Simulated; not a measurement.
The electronic bands computed for Si chain started as a dimerised line.

Method: DFT PBE, plane waves, PAW; channels and complex bands of a perfect chain. Run with cutoff 420 eV, 1×1×19 k-mesh, smearing width 0.05 eV. The program's warnings: structure snapped to symmetry and xc potential rough in thin density.

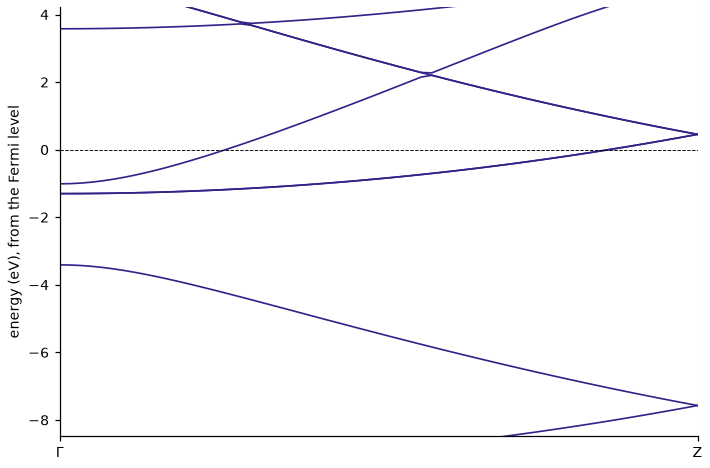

Electronic bands along the path.

Question: What does this show?

An even count of 8 valence electrons could fill 4 bands, but bands overlap in energy here, so the system is a metal. Of the bands kept, 3 cross the Fermi level on this path.

The electronic bands at the labelled points (eV, zero at the Fermi level):

```csv
point,band 1,band 2,band 3,band 4,band 5,band 6,band 7,band 8
Γ,-9.36,-3.41,-1.30,-1.30,-1.01,3.58,4.95,4.95
Z,-7.57,-7.57,0.45,0.45,0.45,0.45,4.80,4.80
```

Run time: 15 s on 4 threads of Arm Neoverse V1, shared host (SCF, transmission, bands and DOS, PBE, Si, 2 atoms, k-mesh 1×1×19, cutoff 420 eV).

[Logs are printed without paths, hosts, clocks, repeated set-up lines and the standing remarks that a program may print on its own settings, such as how far it seeks lower states.]

[Hosts, paths, dates, database ids (printed as entryN), source tags and the programs' standing remarks are cut or masked in the printed files.]
